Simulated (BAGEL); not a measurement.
# HF/6-31G(d) (density fitting with cc-pvqz-jkfit, spherical functions) run of C3H10Si (SMILES C[SiH](C)C)

Aim: the energy change on altering one bond length of C3H10Si at HF/6-31G* (density fitting with cc-pvqz-jkfit, spherical functions), from 2 runs. 

Program for the calculation: BAGEL 1.2.2.

1 further run of the same task is left out (set aside as unsound or not needed).

## Step 1: Starting point

The species is C3H10Si (14 atoms), meant as a singlet with charge 0. As SMILES, `C[SiH](C)C`. The shape is that of a PBE0-D4/def2-TZVP optimisation.

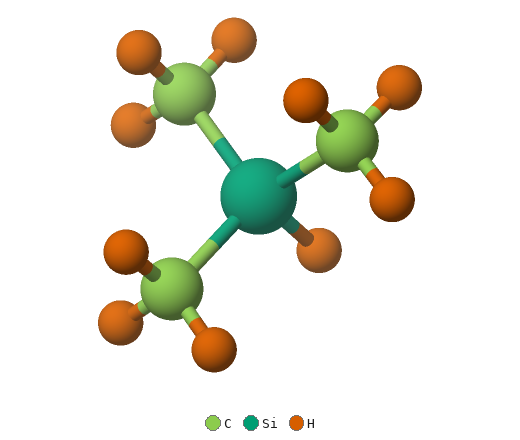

Viewed from a chosen angle; carbon green, silicon teal, hydrogen orange.

## Step 2: A single-point energy at HF/6-31G(d) (density fitting with cc-pvqz-jkfit, spherical functions)

input.json

```json
{ "bagel": [

{
  "title": "molecule",
  "basis": "6-31gs.json",
  "df_basis": "cc-pvqz-jkfit",
  "angstrom": true,
  "geometry": [
    { "atom": "C", "xyz": [   -0.956800,    1.082600,   -1.038400 ] },
    { "atom": "Si", "xyz": [   -0.338800,   -0.014600,    0.348900 ] },
    { "atom": "C", "xyz": [    1.239400,    0.684100,    1.077800 ] },
    { "atom": "C", "xyz": [   -0.051300,   -1.756700,   -0.277600 ] },
    { "atom": "H", "xyz": [   -1.888100,    0.697200,   -1.460900 ] },
    { "atom": "H", "xyz": [   -1.145900,    2.098700,   -0.683100 ] },
    { "atom": "H", "xyz": [   -0.221600,    1.141300,   -1.845900 ] },
    { "atom": "H", "xyz": [   -1.379500,   -0.059300,    1.420400 ] },
    { "atom": "H", "xyz": [    2.029000,    0.733500,    0.322800 ] },
    { "atom": "H", "xyz": [    1.601800,    0.063500,    1.901200 ] },
    { "atom": "H", "xyz": [    1.081800,    1.694100,    1.464300 ] },
    { "atom": "H", "xyz": [   -0.968800,   -2.184000,   -0.689800 ] },
    { "atom": "H", "xyz": [    0.706900,   -1.767300,   -1.065700 ] },
    { "atom": "H", "xyz": [    0.291900,   -2.413100,    0.526000 ] }
  ]
},
{ "title": "hf" },
{ "title": "print", "file": "orbitals.molden", "orbitals": true }

]}
```

The basis set 6-31G* is read from a file made from the Basis Set Exchange's data (not shown).

The run is started by

```
BAGEL_NUM_THREADS=1 BAGEL input.json > input.out
```

What it wrote:

```text
* using 1 threads per process

  ===============================================================
  ===============================================================

  *** Geometry ***

  { "atom" : "C", "xyz" : [     -1.808090,      2.045818,     -1.962292 ] },
  { "atom" : "Si", "xyz" : [     -0.640239,     -0.027590,      0.659325 ] },
  { "atom" : "C", "xyz" : [      2.342127,      1.292762,      2.036747 ] },
  { "atom" : "C", "xyz" : [     -0.096943,     -3.319682,     -0.524588 ] },
  { "atom" : "H", "xyz" : [     -3.567992,      1.317517,     -2.760701 ] },
  { "atom" : "H", "xyz" : [     -2.165437,      3.965968,     -1.290872 ] },
  { "atom" : "H", "xyz" : [     -0.418763,      2.156744,     -3.488245 ] },
  { "atom" : "H", "xyz" : [     -2.606877,     -0.112061,      2.684167 ] },
  { "atom" : "H", "xyz" : [      3.834254,      1.386114,      0.610004 ] },
  { "atom" : "H", "xyz" : [      3.026963,      0.119998,      3.592747 ] },
  { "atom" : "H", "xyz" : [      2.044306,      3.201385,      2.767126 ] },
  { "atom" : "H", "xyz" : [     -1.830767,     -4.127162,     -1.303533 ] },
  { "atom" : "H", "xyz" : [      1.335847,     -3.339713,     -2.013881 ] },
  { "atom" : "H", "xyz" : [      0.551611,     -4.560098,      0.993996 ] },

  Number of auxiliary basis functions:      976

  Since a DF basis is specified, we compute 2- and 3-index integrals:
    o Being stored without compression. Storage requirement is 0.050 GB

  Number of basis functions:       80
  Number of electrons      :       42

    * METHOD: MOLECULE                             1.14

  *** RHF ***

  === Nuclear Repulsion ===
   175.3326318543

      * DIIS with orbital gradients will be used.

  === RHF iteration (6-31gs.json) ===
      0       -408.22949972          0.01516162           0.15
      1       -408.34694397          0.00526231           0.13
      2       -408.36285576          0.00137804           0.14
      3       -408.36407315          0.00009970           0.21
      4       -408.36408343          0.00003058           0.22
      5       -408.36408413          0.00000396           0.13
      6       -408.36408415          0.00000096           0.14
      7       -408.36408415          0.00000011           0.14
      8       -408.36408415          0.00000003           0.13
      9       -408.36408415          0.00000001           0.21
    * SCF iteration converged.

    * Permanent dipole moment:
           (   -0.151603,    -0.006353,     0.155937) a.u.

    * METHOD: HF                                   1.91

    * METHOD: PRINT                                0.01

  ===============================================================
```

Run time: 3.9 s. Hardware: 1 thread of Intel Xeon 6975P-C (Granite Rapids), shared host; peak memory 0.19 GiB.

## Step 3: The distorted shape, same level

job.json

```json
{ "bagel": [

{
  "title": "molecule",
  "basis": "6-31gs.json",
  "df_basis": "cc-pvqz-jkfit",
  "angstrom": true,
  "geometry": [
    { "atom": "C", "xyz": [      -1.049487,       1.247157,      -1.246466 ] },
    { "atom": "Si", "xyz": [      -0.338800,      -0.014600,       0.348900 ] },
    { "atom": "C", "xyz": [       1.239400,       0.684100,       1.077800 ] },
    { "atom": "C", "xyz": [      -0.051300,      -1.756700,      -0.277600 ] },
    { "atom": "H", "xyz": [      -1.980787,       0.861757,      -1.668966 ] },
    { "atom": "H", "xyz": [      -1.238587,       2.263257,      -0.891166 ] },
    { "atom": "H", "xyz": [      -0.314287,       1.305857,      -2.053966 ] },
    { "atom": "H", "xyz": [      -1.379500,      -0.059300,       1.420400 ] },
    { "atom": "H", "xyz": [       2.029000,       0.733500,       0.322800 ] },
    { "atom": "H", "xyz": [       1.601800,       0.063500,       1.901200 ] },
    { "atom": "H", "xyz": [       1.081800,       1.694100,       1.464300 ] },
    { "atom": "H", "xyz": [      -0.968800,      -2.184000,      -0.689800 ] },
    { "atom": "H", "xyz": [       0.706900,      -1.767300,      -1.065700 ] },
    { "atom": "H", "xyz": [       0.291900,      -2.413100,       0.526000 ] }
  ]
},

{
  "title": "hf",
  "charge": 0
},

{
  "title": "print",
  "file": "orbitals.molden",
  "orbitals": true
}

]}
```

The basis set 6-31G* is read from a file made from the Basis Set Exchange's data (not shown).

The run is started by

```
BAGEL_NUM_THREADS=1 BAGEL job.json > job.out
```

What it wrote:

```text
* using 1 threads per process

  ===============================================================
  ===============================================================

  *** Geometry ***

  { "atom" : "C", "xyz" : [     -1.983243,      2.356785,     -2.355479 ] },
  { "atom" : "Si", "xyz" : [     -0.640239,     -0.027590,      0.659325 ] },
  { "atom" : "C", "xyz" : [      2.342127,      1.292762,      2.036747 ] },
  { "atom" : "C", "xyz" : [     -0.096943,     -3.319682,     -0.524588 ] },
  { "atom" : "H", "xyz" : [     -3.743145,      1.628485,     -3.153889 ] },
  { "atom" : "H", "xyz" : [     -2.340590,      4.276936,     -1.684060 ] },
  { "atom" : "H", "xyz" : [     -0.593916,      2.467712,     -3.881433 ] },
  { "atom" : "H", "xyz" : [     -2.606877,     -0.112061,      2.684167 ] },
  { "atom" : "H", "xyz" : [      3.834254,      1.386114,      0.610004 ] },
  { "atom" : "H", "xyz" : [      3.026963,      0.119998,      3.592747 ] },
  { "atom" : "H", "xyz" : [      2.044306,      3.201385,      2.767126 ] },
  { "atom" : "H", "xyz" : [     -1.830767,     -4.127162,     -1.303533 ] },
  { "atom" : "H", "xyz" : [      1.335847,     -3.339713,     -2.013881 ] },
  { "atom" : "H", "xyz" : [      0.551611,     -4.560098,      0.993996 ] },

  Number of auxiliary basis functions:      976

  Since a DF basis is specified, we compute 2- and 3-index integrals:
    o Being stored without compression. Storage requirement is 0.050 GB

  Number of basis functions:       80
  Number of electrons      :       42

    * METHOD: MOLECULE                             1.11

  *** RHF ***

  === Nuclear Repulsion ===
   169.5938188745

      * DIIS with orbital gradients will be used.

  === RHF iteration (6-31gs.json) ===
      0       -408.20880275          0.01527449           0.17
      1       -408.32840977          0.00547074           0.17
      2       -408.34563803          0.00138115           0.18
      3       -408.34692505          0.00012657           0.17
      4       -408.34693882          0.00004613           0.16
      5       -408.34694072          0.00001071           0.19
      6       -408.34694086          0.00000304           0.18
      7       -408.34694087          0.00000104           0.17
      8       -408.34694087          0.00000017           0.16
      9       -408.34694087          0.00000004           0.13
     10       -408.34694087          0.00000001           0.13
     11       -408.34694087          0.00000000           0.14
    * SCF iteration converged.

    * Permanent dipole moment:
           (   -0.238018,     0.126193,    -0.000479) a.u.

    * METHOD: HF                                   2.28

    * METHOD: PRINT                                0.01

  ===============================================================
```

It took 4.5 s on 1 thread of Intel Xeon 6975P-C (Granite Rapids), shared host; peak memory 0.2 GiB.

## Step 4: Results

Level: HF/6-31G* (density fitting with cc-pvqz-jkfit, spherical functions).

| quantity | value |
| --- | --- |
| first shape: total energy | -408.36408 Eh |
| first shape: dipole moment | 0.55 D |
| first shape: HOMO energy | -11.69 eV |
| first shape: LUMO energy | 5.54 eV |
| first shape: HOMO–LUMO gap | 17.22 eV |
| distorted shape: total energy | -408.34694 Eh |
| distorted shape: dipole moment | 0.68 D |
| distorted shape: HOMO energy | -10.71 eV |
| distorted shape: LUMO energy | 5.25 eV |
| distorted shape: HOMO–LUMO gap | 15.96 eV |
| energy change with the C1–Si2 bond stretched from 1.874 to 2.155 Å | 0.466 eV |

With the C1–Si2 bond stretched from 1.874 to 2.155 Å the energy rises by 0.47 eV (45.0 kJ/mol). The first shape isn't relaxed at this level, so the change isn't measured from a minimum.
